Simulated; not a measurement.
**Molecular dynamics of In$_{2}$SbAs (part 1 of 4)**

In$_{2}$SbAs (16 atoms in the cell), computed with DFT, PBEsol, plane waves, PAW, no spin polarisation.

The structure was built on a prototype by a generator; it need not be a known phase. The geometry comes from this level: r2SCAN. It belongs to a series of runs on one base structure; here: npt_langevin at 1700 K. Figures and captions count atoms from 1; the log counts them from 0 in places.

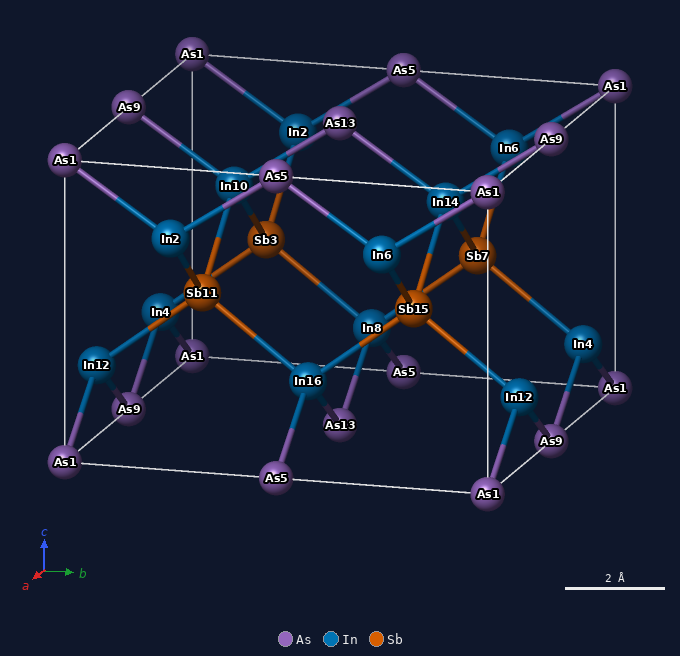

**Figure 1.** The input geometry (ball-and-stick view of the cell of the calculation, seen slightly off an axis; atoms are numbered from 1 in the order of the input). An atom can appear more than once, as a periodic image. Near neighbours in the periodic cell (some may lie outside the picture): As has 4 In at 2.68 Å; In has 2 As at 2.68 Å and 2 Sb at 2.81 Å; Sb has 4 In at 2.81 Å.

## Input file
```yaml
crystal:
  lattice:
    - [8.9648364749, 0.0, 0.0]
    - [0.0, 8.9648364749, 0.0]
    - [0.0, 0.0, 6.3331214019]
  atoms:
    - { symbol: As, position: [0.0, 0.0, 0.0] }
    - { symbol: In, position: [0.0, 0.25, 0.7668656612] }
    - { symbol: Sb, position: [0.25, 0.25, 0.5] }
    - { symbol: In, position: [0.25, 0.0, 0.2331343388] }
    - { symbol: As, position: [0.0, 0.5, 0.0] }
    - { symbol: In, position: [0.0, 0.75, 0.7668656612] }
    - { symbol: Sb, position: [0.25, 0.75, 0.5] }
    - { symbol: In, position: [0.25, 0.5, 0.2331343388] }
    - { symbol: As, position: [0.5, 0.0, 0.0] }
    - { symbol: In, position: [0.5, 0.25, 0.7668656612] }
    - { symbol: Sb, position: [0.75, 0.25, 0.5] }
    - { symbol: In, position: [0.75, 0.0, 0.2331343388] }
    - { symbol: As, position: [0.5, 0.5, 0.0] }
    - { symbol: In, position: [0.5, 0.75, 0.7668656612] }
    - { symbol: Sb, position: [0.75, 0.75, 0.5] }
    - { symbol: In, position: [0.75, 0.5, 0.2331343388] }
kpoints:
  mp_grid: { grid: [2, 2, 2] }
hamiltonian:
  xc: pbesol
scf:
  occupations: { method: fermi_dirac, width: 0.146 }
md:
  ensemble: npt_langevin
  temperature: 1700
  timestep: 3.0
  n_steps: 40
  initial_velocities: maxwell_boltzmann
  seed: 4210
```

Launch command:
```bash
dft run input.yaml --threads 4 --pin off --max-ram 3686MiB --backend cpu --events-out ev --progress --plain --runs-dir out
```

## What the program printed
```
Warning: md: disabling space-group detection — thermal motion breaks the input geometry's symmetry, so no spatial operation reduces the k-mesh or symmetrises the density; time reversal is kept, so that k and −k are solved as one point where they differ and the mesh holds both, and exact exchange and, on two spinor components, a DFT+U term hold to it where the run has them: on two components no moment then forms, and a state that bears one, which a typed moment (crystal.atoms[].spin; refused beside efield: under a hybrid functional) reaches, can lie lower, under hf by electronvolts; crystal.symmetry.detect: false (a key that needs symmetry detection or time reversal refuses this as the deck is read) with time_reversal: false beside it drops time reversal too
band count auto-derived: 138 (N_el = 224.0; filled up to band 112; 135 by the electrons, moments and atoms)
Engine: dft, aarch64-unknown-linux-gnu
Pseudopotentials: kind: paw
Pseudopotential: As, paw, valence charge 15, recommended cutoff 420 eV (normal), As.paw
Pseudopotential: In, paw, valence charge 13, recommended cutoff 420 eV (normal), In.paw
Pseudopotential: Sb, paw, valence charge 15, recommended cutoff 420 eV (normal), Sb.paw
Functional definition: PBEsol
  exchange = pbesol_x
  correlation = pbesol_c
Crystal: 16 atoms, lattice volume = 508.982 Å³
Basis set: ecut = 420 eV (smoothed over ±3.0 %; plane waves to 437.0 eV, density to 1747.9 eV), 10537 PW (Γ), exchange–correlation on 128×128×90 points (8 copies of the dense FFT grid, shifted against one another)
Bands: 138, of which v1, the nominal top of the filled ones, is band 112 counted from 1 (111 counted from 0)
Symmetry: 1 space group operations
k-points: 8
Non-local potential: As, projectors of the file, l = 0: 2, l = 1: 2, l = 2: 3, l = 3: 1
Non-local potential: In, projectors of the file, l = 0: 2, l = 1: 2, l = 2: 2, l = 3: 2
Non-local potential: Sb, projectors of the file, l = 0: 2, l = 1: 2, l = 2: 2, l = 3: 2
PAW form: soft (Blöchl's): semilocal exchange-correlation on the pseudo side does not see the compensation charge
PAW frozen core: As, regenerated for the run's functional, and the local potential with it (the file was generated under x = pbe(κ = 0.804, μ = 0.2195149727645171), c = pbe(β = 0.06672455060314922))
PAW frozen core: In, regenerated for the run's functional, and the local potential with it (the file was generated under x = pbe(κ = 0.804, μ = 0.2195149727645171), c = pbe(β = 0.06672455060314922))
PAW frozen core: Sb, regenerated for the run's functional, and the local potential with it (the file was generated under x = pbe(κ = 0.804, μ = 0.2195149727645171), c = pbe(β = 0.06672455060314922))
PAW one-centre angular grid: As, 590 points (default); XC on 64 Gauss nodes
PAW one-centre angular grid: In, 590 points (default); XC on 64 Gauss nodes
PAW one-centre angular grid: Sb, 590 points (default); XC on 64 Gauss nodes
Initial density: superposition of atomic densities (neutral atoms: chi_scale 0, normalization atom), corrected by the library's trained network
Initial wavefunctions: pseudopotential atomic-orbital guess
Functional: x = pbesol(κ = 0.804, μ = 0.12345679012345678), c = pbesol(β = 0.046)
SCF iter   1: F=—  HF=-89089.304121 eV  |F-HF|=—  |Δ(HF+E_count)|=         —  Δρ=4.31e-3  dr2=1.49e-1  ethr=1.77e-3  ⟨swp⟩=6.0  Hψ=4419  notcnv=0
preconditioner: auto → LDOS  [metal: Δε(μ)=0.130 eV  Ē_g=13.586 eV  σ=0.146 eV  W_gap=0.22  n_scr=112 (ndim 8)  ℏωp=19.8 eV  f_vac=0.113  D(μ)=2.90/eV (n_scr^D=10)  β→1.0]
SCF iter   2: F=—  HF=-89089.274786 eV  |F-HF|=—  |Δ(HF+E_count)|=   2.93e-2  Δρ=2.59e-3  dr2=4.72e-2  ethr=6.64e-5  ⟨swp⟩=2.0  Hψ=2338  notcnv=0  defer=26
SCF iter   3: F=—  HF=-89089.255264 eV  |F-HF|=—  |Δ(HF+E_count)|=   1.95e-2  Δρ=5.05e-4  dr2=1.52e-3  ethr=2.11e-5  ⟨swp⟩=2.0  Hψ=1973  notcnv=0  defer=26
SCF iter   4: F=—  HF=-89089.254610 eV  |F-HF|=—  |Δ(HF+E_count)|=   6.54e-4  Δρ=1.04e-4  dr2=5.25e-5  ethr=6.78e-7  ⟨swp⟩=2.0  Hψ=1973  notcnv=0  defer=26
SCF iter   5: F=—  HF=-89089.254615 eV  |F-HF|=—  |Δ(HF+E_count)|=   5.26e-6  Δρ=2.79e-5  dr2=3.93e-6  ethr=2.34e-8  ⟨swp⟩=2.0  Hψ=1826  notcnv=0  defer=26
SCF iter   6: F=—  HF=-89089.254748 eV  |F-HF|=—  |Δ(HF+E_count)|=   1.33e-4  Δρ=5.67e-6  dr2=1.33e-7  ethr=1.75e-9  ⟨swp⟩=2.0  Hψ=1847  notcnv=0  defer=26
SCF iter   7: F=—  HF=-89089.254748 eV  |F-HF|=—  |Δ(HF+E_count)|=   1.40e-7  Δρ=2.61e-6  dr2=4.62e-8  ethr=7.14e-12  ⟨swp⟩=5.0  Hψ=4073  notcnv=0
SCF iter   8: F=-89089.254748 eV  HF=-89089.254748 eV  |F-HF|=4.51e-9  |Δ(HF+E_count)|=   3.89e-8  Δρ=5.69e-7  dr2=1.84e-9  ethr=7.14e-12  ⟨swp⟩=3.0  Hψ=4171  notcnv=0
SCF 1 converged in 8 iterations: F = -89089.254748 eV  dr2 = 1.84e-9
  greatest PAW one-centre occupation: 0.999 electrons in one spin orbital (limit 2), on the As atom at site 8 (counted from 0), in its partial waves of l = 2
md step     0: t =     0.00 fs  T =  1593.8 K  F+E_penalty+E_count = -89089.25474845 eV  E_kin = 3.296130 eV  conserved = -89086.87163373 eV  P_inst = 0.3237 GPa  V = 508.9822 Å³  selection 1  (8 SCF iters)
Crystal: 16 atoms, lattice volume = 509.049 Å³
Initial density: handed on by an earlier stage of this run
Initial wavefunctions: those handed on with the density
iter 1 solved again at ethr=1.72e-6 eV; its pass at ethr=3.10e-3 eV (dr2=3.85e-3 eV) is discarded
SCF iter   1: F=—  HF=-89089.240422 eV  |F-HF|=—  |Δ(HF+E_count)|=         —  Δρ=1.06e-3  dr2=3.79e-3  ethr=1.72e-6  ⟨swp⟩=2.0  Hψ=6101  notcnv=0
preconditioner: auto → LDOS  [metal: Δε(μ)=0.151 eV  Ē_g=13.604 eV  σ=0.146 eV  W_gap=0.25  n_scr=112 (ndim 8)  ℏωp=19.7 eV  f_vac=0.098  D(μ)=2.80/eV (n_scr^D=10)  β→1.0]
SCF iter   2: F=—  HF=-89089.240235 eV  |F-HF|=—  |Δ(HF+E_count)|=   1.87e-4  Δρ=5.41e-4  dr2=2.90e-3  ethr=1.69e-6  ⟨swp⟩=2.0  Hψ=2011  notcnv=0
SCF iter   3: F=—  HF=-89089.239407 eV  |F-HF|=—  |Δ(HF+E_count)|=   8.28e-4  Δρ=1.44e-4  dr2=3.09e-4  ethr=1.29e-6  ⟨swp⟩=2.0  Hψ=1689  notcnv=0
SCF iter   4: F=—  HF=-89089.239335 eV  |F-HF|=—  |Δ(HF+E_count)|=   7.21e-5  Δρ=3.37e-5  dr2=6.96e-6  ethr=1.38e-7  ⟨swp⟩=2.0  Hψ=1667  notcnv=0
SCF iter   5: F=—  HF=-89089.239489 eV  |F-HF|=—  |Δ(HF+E_count)|=   1.53e-4  Δρ=8.91e-6  dr2=5.87e-7  ethr=3.11e-9  ⟨swp⟩=2.0  Hψ=1953  notcnv=0
SCF iter   6: F=—  HF=-89089.239489 eV  |F-HF|=—  |Δ(HF+E_count)|=   4.62e-8  Δρ=2.39e-6  dr2=2.39e-8  ethr=2.62e-10  ⟨swp⟩=2.0  Hψ=1820  notcnv=0
SCF iter   7: F=-89089.239489 eV  HF=-89089.239489 eV  |F-HF|=2.04e-10  |Δ(HF+E_count)|=   5.30e-9  Δρ=6.16e-7  dr2=1.60e-9  ethr=7.14e-12  ⟨swp⟩=4.1  Hψ=3650  notcnv=0
SCF 2 converged in 7 iterations: F = -89089.239489 eV  dr2 = 1.60e-9
md step     1: t =     3.00 fs  T =  1599.6 K  F+E_penalty+E_count = -89089.23948875 eV  E_kin = 3.308308 eV  conserved = -89086.87161713 eV  P_inst = 0.3221 GPa  V = 509.0486 Å³  selection 1  (7 SCF iters)
[... from here on the SCF iterations and repeated set-up lines of each step are left out, up to the last step ...]
SCF 3 converged in 7 iterations: F = -89089.189879 eV  dr2 = 1.60e-9
md step     2: t =     6.00 fs  T =  1762.0 K  F+E_penalty+E_count = -89089.18987932 eV  E_kin = 3.644145 eV  conserved = -89086.87183684 eV  P_inst = 0.4161 GPa  V = 509.0020 Å³  selection 1  (7 SCF iters)
SCF 4 converged in 7 iterations: F = -89089.109752 eV  dr2 = 1.35e-9
md step     3: t =     9.00 fs  T =  1638.8 K  F+E_penalty+E_count = -89089.10975184 eV  E_kin = 3.389248 eV  conserved = -89086.87126167 eV  P_inst = 0.4257 GPa  V = 508.6859 Å³  selection 1  (7 SCF iters)
SCF 5 converged in 7 iterations: F = -89089.007194 eV  dr2 = 1.36e-9
md step     4: t =    12.00 fs  T =  1454.2 K  F+E_penalty+E_count = -89089.00719433 eV  E_kin = 3.007557 eV  conserved = -89086.87072815 eV  P_inst = 0.4383 GPa  V = 508.1733 Å³  selection 1  (7 SCF iters)
SCF 6 converged in 5 iterations: F = -89088.880176 eV  dr2 = 1.00e-8
md step     5: t =    15.00 fs  T =  1431.6 K  F+E_penalty+E_count = -89088.88017559 eV  E_kin = 2.960682 eV  conserved = -89086.87097718 eV  P_inst = 0.5415 GPa  V = 507.6061 Å³  selection 1  (5 SCF iters)
SCF 7 converged in 5 iterations: F = -89088.727128 eV  dr2 = 1.14e-8
md step     6: t =    18.00 fs  T =  1409.4 K  F+E_penalty+E_count = -89088.72712758 eV  E_kin = 2.914911 eV  conserved = -89086.87066184 eV  P_inst = 0.6454 GPa  V = 507.1972 Å³  selection 1  (5 SCF iters)
SCF 8 converged in 5 iterations: F = -89088.559397 eV  dr2 = 1.08e-8
md step     7: t =    21.00 fs  T =  1238.6 K  F+E_penalty+E_count = -89088.55939740 eV  E_kin = 2.561604 eV  conserved = -89086.87040660 eV  P_inst = 0.6917 GPa  V = 506.7983 Å³  selection 1  (5 SCF iters)
SCF 9 converged in 5 iterations: F = -89088.387773 eV  dr2 = 1.02e-8
md step     8: t =    24.00 fs  T =  1127.1 K  F+E_penalty+E_count = -89088.38777258 eV  E_kin = 2.331107 eV  conserved = -89086.86987295 eV  P_inst = 0.7916 GPa  V = 506.1467 Å³  selection 1  (5 SCF iters)
SCF 10 converged in 5 iterations: F = -89088.211014 eV  dr2 = 1.21e-8
md step     9: t =    27.00 fs  T =  1085.8 K  F+E_penalty+E_count = -89088.21101351 eV  E_kin = 2.245698 eV  conserved = -89086.87012483 eV  P_inst = 0.9588 GPa  V = 505.1622 Å³  selection 1  (5 SCF iters)
SCF 11 converged in 7 iterations: F = -89088.022791 eV  dr2 = 1.31e-9
md step    10: t =    30.00 fs  T =  1163.4 K  F+E_penalty+E_count = -89088.02279120 eV  E_kin = 2.406170 eV  conserved = -89086.86977625 eV  P_inst = 1.1988 GPa  V = 504.0357 Å³  selection 1  (7 SCF iters)
SCF 12 converged in 5 iterations: F = -89087.818472 eV  dr2 = 7.34e-9
md step    11: t =    33.00 fs  T =  1147.1 K  F+E_penalty+E_count = -89087.81847185 eV  E_kin = 2.372410 eV  conserved = -89086.87036824 eV  P_inst = 1.4057 GPa  V = 502.9802 Å³  selection 1  (5 SCF iters)
SCF 13 converged in 5 iterations: F = -89087.600846 eV  dr2 = 6.58e-9
md step    12: t =    36.00 fs  T =  1152.3 K  F+E_penalty+E_count = -89087.60084560 eV  E_kin = 2.383221 eV  conserved = -89086.87008254 eV  P_inst = 1.6426 GPa  V = 501.8923 Å³  selection 1  (5 SCF iters)
SCF 14 converged in 5 iterations: F = -89087.386790 eV  dr2 = 6.93e-9
md step    13: t =    39.00 fs  T =  1037.4 K  F+E_penalty+E_count = -89087.38678957 eV  E_kin = 2.145418 eV  conserved = -89086.86956526 eV  P_inst = 1.8279 GPa  V = 500.7619 Å³  selection 1  (5 SCF iters)
SCF 15 converged in 5 iterations: F = -89087.184268 eV  dr2 = 1.42e-8
md step    14: t =    42.00 fs  T =  1034.2 K  F+E_penalty+E_count = -89087.18426838 eV  E_kin = 2.138868 eV  conserved = -89086.86941320 eV  P_inst = 2.0495 GPa  V = 499.6318 Å³  selection 1  (5 SCF iters)
SCF 16 converged in 5 iterations: F = -89087.006909 eV  dr2 = 1.05e-8
md step    15: t =    45.00 fs  T =   935.3 K  F+E_penalty+E_count = -89087.00690902 eV  E_kin = 1.934295 eV  conserved = -89086.86949177 eV  P_inst = 2.2079 GPa  V = 498.5443 Å³  selection 1  (5 SCF iters)
SCF 17 converged in 5 iterations: F = -89086.866554 eV  dr2 = 9.02e-9
md step    16: t =    48.00 fs  T =   783.6 K  F+E_penalty+E_count = -89086.86655398 eV  E_kin = 1.620613 eV  conserved = -89086.86924431 eV  P_inst = 2.3205 GPa  V = 497.5104 Å³  selection 1  (5 SCF iters)
SCF 18 converged in 5 iterations: F = -89086.760148 eV  dr2 = 1.33e-8
md step    17: t =    51.00 fs  T =   774.0 K  F+E_penalty+E_count = -89086.76014783 eV  E_kin = 1.600821 eV  conserved = -89086.86950134 eV  P_inst = 2.4694 GPa  V = 496.5765 Å³  selection 1  (5 SCF iters)
SCF 19 converged in 5 iterations: F = -89086.678719 eV  dr2 = 1.13e-8
md step    18: t =    54.00 fs  T =   751.4 K  F+E_penalty+E_count = -89086.67871862 eV  E_kin = 1.553989 eV  conserved = -89086.86917806 eV  P_inst = 2.5884 GPa  V = 495.7277 Å³  selection 1  (5 SCF iters)
SCF 20 converged in 5 iterations: F = -89086.625071 eV  dr2 = 1.12e-8
md step    19: t =    57.00 fs  T =   843.2 K  F+E_penalty+E_count = -89086.62507056 eV  E_kin = 1.743802 eV  conserved = -89086.86968389 eV  P_inst = 2.7371 GPa  V = 494.8798 Å³  selection 1  (5 SCF iters)
SCF 21 converged in 7 iterations: F = -89086.613877 eV  dr2 = 1.73e-9
md step    20: t =    60.00 fs  T =   894.5 K  F+E_penalty+E_count = -89086.61387737 eV  E_kin = 1.850071 eV  conserved = -89086.87036955 eV  P_inst = 2.8298 GPa  V = 494.0998 Å³  selection 1  (7 SCF iters)
SCF 22 converged in 5 iterations: F = -89086.640422 eV  dr2 = 1.20e-8
md step    21: t =    63.00 fs  T =   924.9 K  F+E_penalty+E_count = -89086.64042154 eV  E_kin = 1.912765 eV  conserved = -89086.87065781 eV  P_inst = 2.8624 GPa  V = 493.5720 Å³  selection 1  (5 SCF iters)
SCF 23 converged in 5 iterations: F = -89086.681397 eV  dr2 = 1.31e-8
md step    22: t =    66.00 fs  T =  1086.3 K  F+E_penalty+E_count = -89086.68139742 eV  E_kin = 2.246592 eV  conserved = -89086.87164483 eV  P_inst = 2.9312 GPa  V = 493.1878 Å³  selection 1  (5 SCF iters)
SCF 24 converged in 6 iterations: F = -89086.729842 eV  dr2 = 8.54e-10
md step    23: t =    69.00 fs  T =  1179.3 K  F+E_penalty+E_count = -89086.72984227 eV  E_kin = 2.438891 eV  conserved = -89086.87181509 eV  P_inst = 2.9624 GPa  V = 492.8248 Å³  selection 1  (6 SCF iters)
SCF 25 converged in 5 iterations: F = -89086.776216 eV  dr2 = 1.26e-8
md step    24: t =    72.00 fs  T =  1230.3 K  F+E_penalty+E_count = -89086.77621610 eV  E_kin = 2.544452 eV  conserved = -89086.87215375 eV  P_inst = 2.9573 GPa  V = 492.6664 Å³  selection 1  (5 SCF iters)
SCF 26 converged in 5 iterations: F = -89086.813422 eV  dr2 = 1.53e-8
md step    25: t =    75.00 fs  T =  1236.9 K  F+E_penalty+E_count = -89086.81342163 eV  E_kin = 2.558020 eV  conserved = -89086.87267797 eV  P_inst = 2.9356 GPa  V = 492.5679 Å³  selection 1  (5 SCF iters)
SCF 27 converged in 5 iterations: F = -89086.847992 eV  dr2 = 1.00e-8
md step    26: t =    78.00 fs  T =  1542.1 K  F+E_penalty+E_count = -89086.84799159 eV  E_kin = 3.189294 eV  conserved = -89086.87364838 eV  P_inst = 3.0434 GPa  V = 492.5234 Å³  selection 1  (5 SCF iters)
SCF 28 converged in 5 iterations: F = -89086.880836 eV  dr2 = 9.35e-9
md step    27: t =    81.00 fs  T =  1593.5 K  F+E_penalty+E_count = -89086.88083639 eV  E_kin = 3.295569 eV  conserved = -89086.87365281 eV  P_inst = 3.0276 GPa  V = 492.5340 Å³  selection 1  (5 SCF iters)
SCF 29 converged in 5 iterations: F = -89086.909838 eV  dr2 = 1.26e-8
md step    28: t =    84.00 fs  T =  1764.3 K  F+E_penalty+E_count = -89086.90983797 eV  E_kin = 3.648823 eV  conserved = -89086.87374292 eV  P_inst = 3.0815 GPa  V = 492.3075 Å³  selection 1  (5 SCF iters)
SCF 30 converged in 5 iterations: F = -89086.911368 eV  dr2 = 1.00e-8
md step    29: t =    87.00 fs  T =  1817.0 K  F+E_penalty+E_count = -89086.91136755 eV  E_kin = 3.757844 eV  conserved = -89086.87404677 eV  P_inst = 3.1052 GPa  V = 491.9467 Å³  selection 1  (5 SCF iters)
SCF 31 converged in 7 iterations: F = -89086.892296 eV  dr2 = 2.59e-9
md step    30: t =    90.00 fs  T =  1889.8 K  F+E_penalty+E_count = -89086.89229598 eV  E_kin = 3.908477 eV  conserved = -89086.87427285 eV  P_inst = 3.1349 GPa  V = 491.7209 Å³  selection 1  (7 SCF iters)
SCF 32 converged in 5 iterations: F = -89086.883200 eV  dr2 = 1.17e-8
md step    31: t =    93.00 fs  T =  1720.6 K  F+E_penalty+E_count = -89086.88320000 eV  E_kin = 3.558529 eV  conserved = -89086.87374147 eV  P_inst = 3.0310 GPa  V = 491.5998 Å³  selection 1  (5 SCF iters)
SCF 33 converged in 5 iterations: F = -89086.879519 eV  dr2 = 1.12e-8
md step    32: t =    96.00 fs  T =  1637.5 K  F+E_penalty+E_count = -89086.87951924 eV  E_kin = 3.386553 eV  conserved = -89086.87375411 eV  P_inst = 2.9539 GPa  V = 491.5353 Å³  selection 1  (5 SCF iters)
SCF 34 converged in 5 iterations: F = -89086.870039 eV  dr2 = 8.76e-9
md step    33: t =    99.00 fs  T =  1636.9 K  F+E_penalty+E_count = -89086.87003886 eV  E_kin = 3.385434 eV  conserved = -89086.87426510 eV  P_inst = 2.9145 GPa  V = 491.5264 Å³  selection 1  (5 SCF iters)
SCF 35 converged in 5 iterations: F = -89086.849679 eV  dr2 = 1.59e-8
md step    34: t =   102.00 fs  T =  1584.5 K  F+E_penalty+E_count = -89086.84967856 eV  E_kin = 3.276974 eV  conserved = -89086.87567588 eV  P_inst = 2.8478 GPa  V = 491.6198 Å³  selection 1  (5 SCF iters)
SCF 36 converged in 5 iterations: F = -89086.820054 eV  dr2 = 7.56e-9
md step    35: t =   105.00 fs  T =  1570.3 K  F+E_penalty+E_count = -89086.82005429 eV  E_kin = 3.247586 eV  conserved = -89086.87584710 eV  P_inst = 2.7931 GPa  V = 491.8442 Å³  selection 1  (5 SCF iters)
SCF 37 converged in 5 iterations: F = -89086.779411 eV  dr2 = 1.08e-8
md step    36: t =   108.00 fs  T =  1379.1 K  F+E_penalty+E_count = -89086.77941090 eV  E_kin = 2.852157 eV  conserved = -89086.87541770 eV  P_inst = 2.6483 GPa  V = 492.2495 Å³  selection 1  (5 SCF iters)
SCF 38 converged in 6 iterations: F = -89086.708281 eV  dr2 = 9.77e-10
md step    37: t =   111.00 fs  T =  1282.0 K  F+E_penalty+E_count = -89086.70828123 eV  E_kin = 2.651464 eV  conserved = -89086.87460674 eV  P_inst = 2.5459 GPa  V = 492.8621 Å³  selection 1  (6 SCF iters)
SCF 39 converged in 5 iterations: F = -89086.611238 eV  dr2 = 9.01e-9
md step    38: t =   114.00 fs  T =  1259.9 K  F+E_penalty+E_count = -89086.61123828 eV  E_kin = 2.605702 eV  conserved = -89086.87340156 eV  P_inst = 2.4928 GPa  V = 493.5491 Å³  selection 1  (5 SCF iters)
SCF 40 converged in 6 iterations: F = -89086.515805 eV  dr2 = 1.09e-9
md step    39: t =   117.00 fs  T =  1195.6 K  F+E_penalty+E_count = -89086.51580481 eV  E_kin = 2.472697 eV  conserved = -89086.87265173 eV  P_inst = 2.4191 GPa  V = 494.2576 Å³  selection 1  (6 SCF iters)
Crystal: 16 atoms, lattice volume = 494.921 Å³
iter 1 solved again at ethr=1.41e-6 eV; its pass at ethr=3.10e-3 eV (dr2=3.16e-3 eV) is discarded
```

The PBEsol dynamics run behind this (16 atoms in its input) took 7.1 min on 4 threads of Arm Neoverse V1, with a peak memory of 2.3 GiB. The host was shared, so the time is rough. The program was a development build.
